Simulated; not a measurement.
**CoSi16: nudged elastic band (part 1 of 3)**

The run: nudged elastic band of CoSi16 (defect cell, 17 atoms in the cell). Method and program: DFT PBE, scalar-relativistic, plane waves, PAW, PAW set soft_1, spin-polarised.

It belongs to a series of runs on one base structure; here: band between the two ends. Figures and captions count atoms from 1; the log counts them from 0 in places.

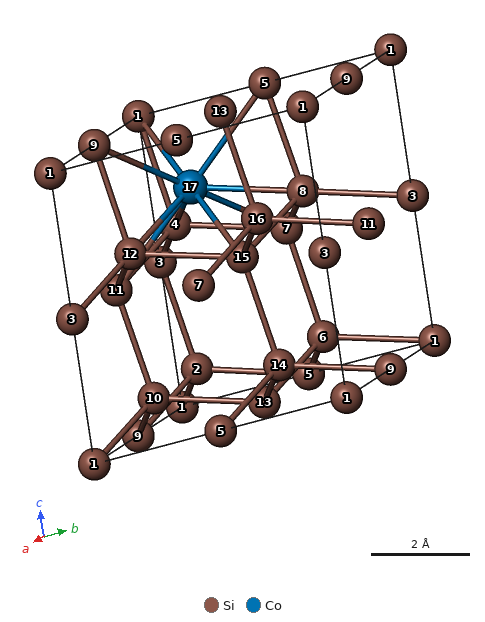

Fig. 1: The structure as given in the input (ball-and-stick view of the cell of the calculation, seen slightly off an axis; atoms are numbered from 1 in the order of the input). An atom can appear more than once, as a periodic image.

Input file
```yaml
crystal:
  lattice:
    - [0.0, 5.43, 5.43]
    - [5.43, 0.0, 5.43]
    - [5.43, 5.43, 0.0]
  atoms:
    - { symbol: Si, position: [2.9e-05, 0.00049473, -0.00050631] }
    - { symbol: Si, position: [0.12430383, 0.12475837, 0.12714632] }
    - { symbol: Si, position: [0.00178393, 0.00119398, 0.49818906] }
    - { symbol: Si, position: [0.12419677, 0.12463288, 0.62349523] }
    - { symbol: Si, position: [-0.00016373, 0.50114049, -0.00107087] }
    - { symbol: Si, position: [0.1267594, 0.62494348, 0.12398745] }
    - { symbol: Si, position: [-8.543e-05, 0.50092022, 0.49970612] }
    - { symbol: Si, position: [0.12407873, 0.63029356, 0.62260696] }
    - { symbol: Si, position: [0.50084636, 0.00040857, -0.00136065] }
    - { symbol: Si, position: [0.62441104, 0.12727962, 0.12397431] }
    - { symbol: Si, position: [0.50065702, 0.00052019, 0.49970455] }
    - { symbol: Si, position: [0.63077166, 0.12413872, 0.62236795] }
    - { symbol: Si, position: [0.49952306, 0.50003602, 6.113e-05] }
    - { symbol: Si, position: [0.62399722, 0.62465506, 0.12369595] }
    - { symbol: Si, position: [0.50068046, 0.50051216, 0.49922766] }
    - { symbol: Si, position: [0.62403384, 0.62469764, 0.62733209] }
    - { symbol: Co, position: [0.25221963, 0.25202572, 0.74790124], spin: 0.92 }
magnetization:
  spin_polarized: true
basis:
  ecutwfc: 420.0
kpoints:
  mp_grid: { grid: [2, 2, 2] }
hamiltonian:
  xc: pbe
  pseudopotentials: { kind: paw, paw: { folder: soft_1 } }
scf:
  occupations: { method: gaussian, width: 0.05 }
  lower_state_search: "off"
neb:
  images: 3
  f_tol: 0.03
  initial_path: linear
  max_iterations: 77
  final_atoms:
    - { symbol: Si, position: [0.00090486, 0.0013279, 0.00031722] }
    - { symbol: Si, position: [0.12561588, 0.12442328, 0.12524055] }
    - { symbol: Si, position: [0.00066483, 0.00088192, 0.49798148] }
    - { symbol: Si, position: [0.1239705, 0.1267228, 0.62462603] }
    - { symbol: Si, position: [0.00110591, 0.49716381, 0.00045181] }
    - { symbol: Si, position: [0.12424477, 0.62581762, 0.12437228] }
    - { symbol: Si, position: [-0.0056958, 0.50287979, 0.5007605] }
    - { symbol: Si, position: [0.12464521, 0.62517183, 0.62463525] }
    - { symbol: Si, position: [0.49836655, 0.00092159, 0.0001782] }
    - { symbol: Si, position: [0.62510165, 0.12656594, 0.12361524] }
    - { symbol: Si, position: [0.50048271, -0.00122467, 0.49998168] }
    - { symbol: Si, position: [0.62500585, 0.12592341, 0.62460422] }
    - { symbol: Si, position: [0.50086244, 0.50278737, -0.00536541] }
    - { symbol: Si, position: [0.62524837, 0.62525233, 0.12433231] }
    - { symbol: Si, position: [0.50111188, 0.50184442, 0.50061734] }
    - { symbol: Si, position: [0.62328141, 0.62772896, 0.62371839] }
    - { symbol: Co, position: [0.37284587, 0.37819583, 0.372923] }
  order_check: true
```

Run on 2 threads of Arm Neoverse V2, 24 GiB of memory available, shared host.

Command:
```bash
dft run input.yaml --threads 2 --pin off --max-ram 5120MiB --backend cpu --events-out ev --progress --plain --runs-dir out
```

What the program printed
```
Warning: neb: disabling space-group detection — the band's intermediate images generally break the endpoint symmetry, so no spatial operation reduces the k-mesh or symmetrises the density, except that a semilocal band can use its path's symmetry ahead of convergence; time reversal is kept, so that k and −k are solved as one point where they differ and the mesh holds both, and exact exchange and, on two spinor components, a DFT+U term hold to it where the run has them: on two components no moment then forms, and a state that bears one, which a typed moment (crystal.atoms[].spin; refused beside efield: under a hybrid functional) reaches, can lie lower, under hf by electronvolts; crystal.symmetry.detect: false (a key that needs symmetry detection or time reversal refuses this as the deck is read) with time_reversal: false beside it drops time reversal too
Engine: dft, aarch64-unknown-linux-gnu
Pseudopotentials: kind: paw
Pseudopotential: Si, paw, valence charge 4, recommended cutoff 420 eV (normal), [file]
Pseudopotential: Co, paw, valence charge 17, recommended cutoff 420 eV (normal), [file]
Functional definition: PBE
  parameter kappa = 0.804
  parameter beta = 0.06672455060314922
  exchange = pbe_x(kappa = kappa, mu = beta*pi^2/3)
  correlation = pbe_c(beta = beta)
parallel-image band execution: 2 concurrent image workers
NEB image 0
Crystal: 17 atoms, lattice volume = 320.206 Å³
Basis set: ecut = 420 eV, 6231 PW (Γ), exchange–correlation on 108×108×108 points (8 copies of the dense FFT grid, shifted against one another)
Bands: 58, of which v1, the nominal top of the filled ones, is band 41 counted from 1 (40 counted from 0)
Symmetry: 1 space group operations
k-points: 8
Non-local potential: Si, projectors of the file, l = 0: 2, l = 1: 2, l = 2: 1
Non-local potential: Co, projectors of the file, l = 0: 3, l = 1: 2, l = 2: 3, l = 3: 1
PAW form: soft (Blöchl's): semilocal exchange-correlation on the pseudo side does not see the compensation charge
PAW one-centre angular grid: Si, 110 points (default); XC on 64 Gauss nodes
PAW one-centre angular grid: Co, 590 points (default); XC on 64 Gauss nodes
Initial density: superposition of atomic densities (chi_scale 0.1, normalization cell)
Starting moments: Σ|m| = 0.92 μB on 1 of 17 sites
Initial wavefunctions: pseudopotential atomic-orbital guess
Functional: x = pbe(κ = 0.804, μ = 0.2195149727645171), c = pbe(β = 0.06672455060314922)
SCF iter   1: F=—  HF=-15300.827943 eV  |F-HF|=—  |Δ(HF+E_count)|=         —  Δρ=7.30e-2 (↑4.13e-2 ↓7.30e-2)  dr2=4.49e1  dr2_m=9.00e-1  M=0.262 μB ∫|m|=0.321 μB  β_m=0.30  ethr=3.10e-3  ⟨swp⟩=10.1  Hψ=5296  notcnv=0  defer=17
preconditioner: auto → Resta (q_TF=auto, 2.170 Å⁻¹)  ε∞=6.0  [insulator: Δε(μ)=0.079 eV  Ē_g=7.926 eV  σ=0.050 eV  W_gap=0.67  n_scr=58 (ndim 8)  ℏωp=17.7 eV  f_vac=0.000  D(μ)=10.15/eV (n_scr^D=64)  ε∞_Penn≈6.0]
spin=Collinear: Resta preconditioning applied to the charge; magnetization (m = ρ↑ − ρ↓) channel mixes plain (no charge-response kernel on spin).
SCF iter   2: F=—  HF=-15304.979446 eV  |F-HF|=—  |Δ(HF+E_count)|=    4.15e0  Δρ=1.34e-1 (↑1.23e-1 ↓1.34e-1)  dr2=2.10e2  dr2_m=1.15e-1  M=1.545 μB ∫|m|=1.597 μB  β_m=1.00  ethr=3.10e-3  ⟨swp⟩=4.8  Hψ=2243  notcnv=0  defer=155
SCF iter   3: F=—  HF=-15298.320862 eV  |F-HF|=—  |Δ(HF+E_count)|=    6.66e0  Δρ=5.18e-2 (↑2.54e-2 ↓5.18e-2)  dr2=2.19e1  dr2_m=6.56e-1  M=0.500 μB ∫|m|=0.547 μB  β_m=0.30  ethr=3.10e-3  ⟨swp⟩=3.9  Hψ=2234  notcnv=0  defer=128
SCF iter   4: F=—  HF=-15296.765496 eV  |F-HF|=—  |Δ(HF+E_count)|=    1.56e0  Δρ=2.62e-2 (↑2.62e-2 ↓2.35e-2)  dr2=7.89e0  dr2_m=2.13e-2  M=0.659 μB ∫|m|=0.932 μB  β_m=0.30  ethr=3.10e-3  ⟨swp⟩=3.0  Hψ=1703  notcnv=0  defer=140
SCF iter   5: F=—  HF=-15296.527886 eV  |F-HF|=—  |Δ(HF+E_count)|=   2.38e-1  Δρ=5.95e-3 (↑5.95e-3 ↓3.26e-3)  dr2=1.30e-1  dr2_m=3.92e-2  M=1.246 μB ∫|m|=1.321 μB  β_m=1.00  ethr=3.10e-3  ⟨swp⟩=2.0  Hψ=1251  notcnv=0  defer=140
SCF iter   6: F=—  HF=-15296.589352 eV  |F-HF|=—  |Δ(HF+E_count)|=   6.15e-2  Δρ=9.18e-3 (↑4.03e-3 ↓9.18e-3)  dr2=5.03e-1  dr2_m=2.08e-2  M=1.250 μB ∫|m|=1.418 μB  β_m=1.00  ethr=1.61e-4  ⟨swp⟩=2.4  Hψ=1597  notcnv=0  defer=140
SCF iter   7: F=—  HF=-15296.576741 eV  |F-HF|=—  |Δ(HF+E_count)|=   1.26e-2  Δρ=6.75e-4 (↑5.08e-4 ↓6.75e-4)  dr2=4.57e-3  dr2_m=1.71e-4  M=1.250 μB ∫|m|=1.439 μB  β_m=0.30  ethr=1.61e-4  ⟨swp⟩=2.0  Hψ=1310  notcnv=0  defer=140
SCF iter   8: F=—  HF=-15296.597874 eV  |F-HF|=—  |Δ(HF+E_count)|=   2.11e-2  Δρ=1.65e-3 (↑1.65e-3 ↓8.67e-4)  dr2=1.92e-2  dr2_m=5.22e-4  M=1.250 μB ∫|m|=1.448 μB  β_m=1.00  ethr=5.64e-6  ⟨swp⟩=2.0  Hψ=1459  notcnv=0  defer=140
SCF iter   9: F=—  HF=-15296.606170 eV  |F-HF|=—  |Δ(HF+E_count)|=   8.30e-3  Δρ=9.59e-4 (↑9.59e-4 ↓3.46e-4)  dr2=1.07e-3  dr2_m=1.22e-3  M=1.250 μB ∫|m|=1.466 μB  β_m=1.00  ethr=5.64e-6  ⟨swp⟩=2.0  Hψ=1244  notcnv=0  defer=140
SCF iter  10: F=—  HF=-15296.610623 eV  |F-HF|=—  |Δ(HF+E_count)|=   4.45e-3  Δρ=5.20e-4 (↑4.33e-4 ↓5.20e-4)  dr2=1.41e-4  dr2_m=6.55e-4  M=1.250 μB ∫|m|=1.479 μB  β_m=1.00  ethr=1.32e-6  ⟨swp⟩=2.0  Hψ=1020  notcnv=0  defer=140
SCF iter  11: F=—  HF=-15296.613899 eV  |F-HF|=—  |Δ(HF+E_count)|=   3.28e-3  Δρ=4.97e-4 (↑1.78e-4 ↓4.97e-4)  dr2=3.54e-4  dr2_m=3.31e-4  M=1.250 μB ∫|m|=1.488 μB  β_m=1.00  ethr=1.74e-7  ⟨swp⟩=2.6  Hψ=1457  notcnv=0  defer=140
SCF iter  12: F=—  HF=-15296.616300 eV  |F-HF|=—  |Δ(HF+E_count)|=   2.40e-3  Δρ=4.82e-4 (↑9.39e-5 ↓4.82e-4)  dr2=6.08e-4  dr2_m=2.33e-4  M=1.250 μB ∫|m|=1.496 μB  β_m=1.00  ethr=1.74e-7  ⟨swp⟩=2.0  Hψ=1440  notcnv=0  defer=140
SCF iter  13: F=—  HF=-15296.617871 eV  |F-HF|=—  |Δ(HF+E_count)|=   1.57e-3  Δρ=3.92e-4 (↑6.75e-5 ↓3.92e-4)  dr2=4.72e-4  dr2_m=1.38e-4  M=1.250 μB ∫|m|=1.502 μB  β_m=0.30  ethr=1.74e-7  ⟨swp⟩=2.1  Hψ=1430  notcnv=0  defer=140
Mixer restart at iter 13: flushing history
spin-set hold released at iteration 13 (site moments contracting): the magnetisation degrees of freedom join the quasi-Newton model from the next iteration; the mixer history was flushed
SCF iter  14: F=—  HF=-15296.619284 eV  |F-HF|=—  |Δ(HF+E_count)|=   1.41e-3  Δρ=5.01e-4 (↑5.01e-4 ↓7.92e-5)  dr2=7.89e-4  dr2_m=1.50e-4  M=1.250 μB ∫|m|=1.504 μB  β_m=0.55  ethr=1.74e-7  ⟨swp⟩=2.3  Hψ=1471  notcnv=0  defer=140
SCF iter  15: F=—  HF=-15296.621398 eV  |F-HF|=—  |Δ(HF+E_count)|=   2.11e-3  Δρ=1.82e-3 (↑5.93e-4 ↓1.82e-3)  dr2=1.84e-2  dr2_m=1.12e-3  M=1.250 μB ∫|m|=1.517 μB  β_m=0.17  ethr=1.74e-7  ⟨swp⟩=3.1  Hψ=1618  notcnv=0  defer=140  recentre
SCF iter  16: F=—  HF=-15296.620347 eV  |F-HF|=—  |Δ(HF+E_count)|=   1.05e-3  Δρ=3.26e-4 (↑3.26e-4 ↓2.51e-4)  dr2=1.78e-5  dr2_m=2.38e-4  M=1.250 μB ∫|m|=1.512 μB  β_m=0.43  ethr=1.74e-7  ⟨swp⟩=2.9  Hψ=1672  notcnv=0  defer=140
SCF iter  17: F=—  HF=-15296.620995 eV  |F-HF|=—  |Δ(HF+E_count)|=   6.48e-4  Δρ=6.75e-5 (↑6.75e-5 ↓9.76e-6)  dr2=1.03e-5  dr2_m=4.06e-6  M=1.250 μB ∫|m|=1.528 μB  β_m=0.53  ethr=2.19e-8  ⟨swp⟩=3.2  Hψ=1739  notcnv=0  defer=140
SCF iter  18: F=—  HF=-15296.620974 eV  |F-HF|=—  |Δ(HF+E_count)|=   2.08e-5  Δρ=1.35e-5 (↑1.07e-5 ↓1.35e-5)  dr2=1.22e-6  dr2_m=1.41e-7  M=1.250 μB ∫|m|=1.530 μB  β_m=0.77  ethr=1.27e-8  ⟨swp⟩=2.0  Hψ=1461  notcnv=0  defer=140
SCF iter  19: F=—  HF=-15296.620974 eV  |F-HF|=—  |Δ(HF+E_count)|=   4.64e-7  Δρ=7.68e-6 (↑4.15e-6 ↓7.68e-6)  dr2=3.77e-7  dr2_m=1.16e-8  M=1.250 μB ∫|m|=1.531 μB  β_m=0.88  ethr=1.50e-9  ⟨swp⟩=2.1  Hψ=1113  notcnv=0  defer=140
SCF iter  20: F=-15296.620974 eV  HF=-15296.620974 eV  |F-HF|=2.15e-8  |Δ(HF+E_count)|=   1.32e-9  Δρ=1.98e-6 (↑8.61e-7 ↓1.98e-6)  dr2=2.39e-8  dr2_m=1.30e-9  M=1.250 μB ∫|m|=1.531 μB  ethr=1.23e-10  ⟨swp⟩=2.9  Hψ=2770  notcnv=0
SCF 1 converged in 20 iterations: F = -15296.620974 eV  dr2 = 2.39e-8
  greatest PAW one-centre occupation: 1.002 electrons in one spin orbital (limit 2), on the Co atom at site 16 (counted from 0), in its partial waves of l = 1
NSCF: frozen V_eff on 8 k-points
NEB image 4
SCF iter   1: F=—  HF=-15300.827314 eV  |F-HF|=—  |Δ(HF+E_count)|=         —  Δρ=7.30e-2 (↑4.13e-2 ↓7.30e-2)  dr2=4.49e1  dr2_m=9.00e-1  M=0.262 μB ∫|m|=0.321 μB  β_m=0.30  ethr=3.10e-3  ⟨swp⟩=10.4  Hψ=5217  notcnv=0  defer=15
preconditioner: auto → Resta (q_TF=auto, 2.170 Å⁻¹)  ε∞=6.0  [insulator: Δε(μ)=0.078 eV  Ē_g=7.926 eV  σ=0.050 eV  W_gap=0.66  n_scr=58 (ndim 8)  ℏωp=17.7 eV  f_vac=0.000  D(μ)=10.12/eV (n_scr^D=64)  ε∞_Penn≈6.0]
spin=Collinear: Resta preconditioning applied to the charge; magnetization (m = ρ↑ − ρ↓) channel mixes plain (no charge-response kernel on spin).
SCF iter   2: F=—  HF=-15304.982678 eV  |F-HF|=—  |Δ(HF+E_count)|=    4.16e0  Δρ=1.34e-1 (↑1.23e-1 ↓1.34e-1)  dr2=2.10e2  dr2_m=1.15e-1  M=1.546 μB ∫|m|=1.598 μB  β_m=1.00  ethr=3.10e-3  ⟨swp⟩=4.8  Hψ=2247  notcnv=0  defer=154
SCF iter   3: F=—  HF=-15298.320617 eV  |F-HF|=—  |Δ(HF+E_count)|=    6.66e0  Δρ=5.18e-2 (↑2.54e-2 ↓5.18e-2)  dr2=2.19e1  dr2_m=6.57e-1  M=0.500 μB ∫|m|=0.547 μB  β_m=0.30  ethr=3.10e-3  ⟨swp⟩=3.9  Hψ=2240  notcnv=0  defer=131
[...]
Mixer restart at iter 13: flushing history
spin-set hold released at iteration 13 (site moments contracting): the magnetisation degrees of freedom join the quasi-Newton model from the next iteration; the mixer history was flushed
NSCF: frozen V_eff on 8 k-points
NEB end point (image 0): max|allowed force component| = 1.707e-2 eV/Å (the criterion of neb.relax_end_points is 1.000e-2)
NEB end point (image 4): max|allowed force component| = 1.655e-2 eV/Å (the criterion of neb.relax_end_points is 1.000e-2)
NEB image 1
preconditioner: auto → Resta (q_TF=auto, 2.170 Å⁻¹)  ε∞=5.9  [insulator: Δε(μ)=0.125 eV  Ē_g=7.992 eV  σ=0.050 eV  W_gap=0.92  n_scr=58 (ndim 8)  ℏωp=17.7 eV  f_vac=0.000  D(μ)=0.96/eV (n_scr^D=0)  ε∞_Penn≈5.9]
spin=Collinear: Resta preconditioning applied to the charge; magnetization (m = ρ↑ − ρ↓) channel mixes plain (no charge-response kernel on spin).
preconditioner: auto → Kerker (q_TF=auto, 2.170 Å⁻¹)  [metal: Δε(μ)=0.001 eV  Ē_g=7.733 eV  σ=0.050 eV  W_gap=0.01  n_scr=58 (ndim 8)  ℏωp=17.7 eV  f_vac=0.000  D(μ)=17.59/eV (n_scr^D=168)]
spin=Collinear: Kerker preconditioning applied to the charge; magnetization (m = ρ↑ − ρ↓) channel mixes plain (no charge-response kernel on spin).
Mixer restart at iter 12: flushing history
spin-set hold released at iteration 12 (site moments contracting): the magnetisation degrees of freedom join the quasi-Newton model from the next iteration; the mixer history was flushed
  greatest PAW one-centre occupation: 1.001 electrons in one spin orbital (limit 2), on the Co atom at site 16 (counted from 0), in its partial waves of l = 1
NEB image 2
preconditioner: auto → Resta (q_TF=auto, 2.170 Å⁻¹)  ε∞=5.9  [insulator: Δε(μ)=0.119 eV  Ē_g=8.040 eV  σ=0.050 eV  W_gap=0.91  n_scr=58 (ndim 8)  ℏωp=17.7 eV  f_vac=0.000  D(μ)=1.06/eV (n_scr^D=0)  ε∞_Penn≈5.9]
spin=Collinear: Resta preconditioning applied to the charge; magnetization (m = ρ↑ − ρ↓) channel mixes plain (no charge-response kernel on spin).
Mixer restart at iter 15: flushing history
spin-set hold released at iteration 15 (site moments' squared step at or under half its running peak, from the soft ceiling on): the magnetisation degrees of freedom join the quasi-Newton model from the next iteration; the mixer history was flushed
NEB image 3
preconditioner: auto → Resta (q_TF=auto, 2.170 Å⁻¹)  ε∞=5.9  [insulator: Δε(μ)=0.123 eV  Ē_g=7.990 eV  σ=0.050 eV  W_gap=0.92  n_scr=58 (ndim 8)  ℏωp=17.7 eV  f_vac=0.000  D(μ)=0.96/eV (n_scr^D=0)  ε∞_Penn≈5.9]
spin=Collinear: Resta preconditioning applied to the charge; magnetization (m = ρ↑ − ρ↓) channel mixes plain (no charge-response kernel on spin).
preconditioner: auto → Kerker (q_TF=auto, 2.170 Å⁻¹)  [metal: Δε(μ)=0.003 eV  Ē_g=7.733 eV  σ=0.050 eV  W_gap=0.04  n_scr=58 (ndim 8)  ℏωp=17.7 eV  f_vac=0.000  D(μ)=17.83/eV (n_scr^D=168)]
spin=Collinear: Kerker preconditioning applied to the charge; magnetization (m = ρ↑ − ρ↓) channel mixes plain (no charge-response kernel on spin).
Mixer restart at iter 12: flushing history
spin-set hold released at iteration 12 (site moments contracting): the magnetisation degrees of freedom join the quasi-Newton model from the next iteration; the mixer history was flushed
NEB iter   1: max|band force component| = 9.311e-1 eV/Å  barrier→ = 0.4787 eV  barrier← = 0.4787 eV  Δτ_max = 0.0826 Å  (131 SCF iters)
  M     (μB):  +1.2500  +0.1833  +0.9903  +0.2315  +1.2500
  M_abs (μB):   1.5331   0.2286   1.1158   0.2884   1.5331
NEB image 1
Initial density: handed on by an earlier stage of this run
Starting moments: Σ|m| = 0.92 μB on 1 of 17 sites; this step starts from the density that it was given
Initial wavefunctions: those handed on with the density
preconditioner: auto → Kerker (q_TF=auto, 2.170 Å⁻¹)  [metal: Δε(μ)=0.058 eV  Ē_g=7.582 eV  σ=0.050 eV  W_gap=0.49  n_scr=58 (ndim 8)  ℏωp=17.7 eV  f_vac=0.000  D(μ)=5.36/eV (n_scr^D=26)]
spin=Collinear: Kerker preconditioning applied to the charge; magnetization (m = ρ↑ − ρ↓) channel mixes plain (no charge-response kernel on spin).
```

The PBE path search behind this (17 atoms in its input) took 8.7 min (wall time) on 2 threads of Arm Neoverse V2. The machine was shared, so the time is rough. The program was a development build.
